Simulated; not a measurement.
```sh
dft run in.yaml --threads 2 --pin off --events-out ev --progress --plain --max-ram 4352MiB
```

```yaml
crystal:
  periodic: [false, false, false]
  atoms:
    - {symbol: C, position_ang: [-0.451733, -0.398748, 0.260672]}
    - {symbol: B, position_ang: [0.496168, 0.437906, -0.286316]}
    - {symbol: Cl, position_ang: [1.651747, 1.458051, -0.953134]}
    - {symbol: H, position_ang: [-1.335567, -0.704707, -0.288232]}
    - {symbol: H, position_ang: [-0.360615, -0.792503, 1.267013]}
basis:
  gaussian: {orbitals: def2-TZVPP}
hamiltonian: {xc: {name: wB97M-V}}
```

Describe the molecule in this file.

The molecule is CH2BCl. All atoms lie on one plane. Coordination: 1 C trigonal planar; 1 B linear.

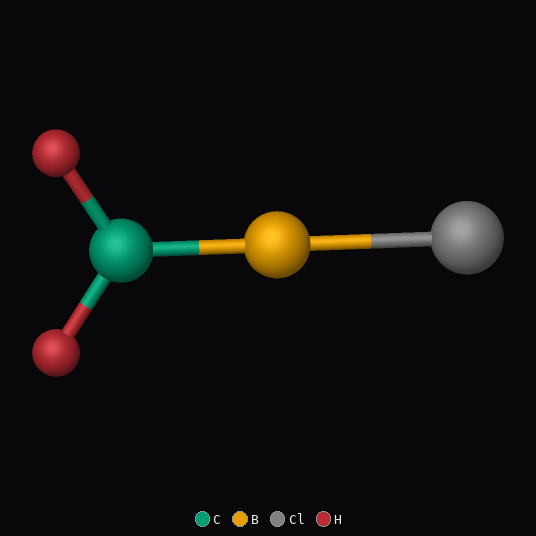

The wB97M-V/def2-TZVPP run behind this (5 atoms in its input) took 7 s on 2 threads of Arm Neoverse N1. The host was shared, so the time is rough. The program was a development build.
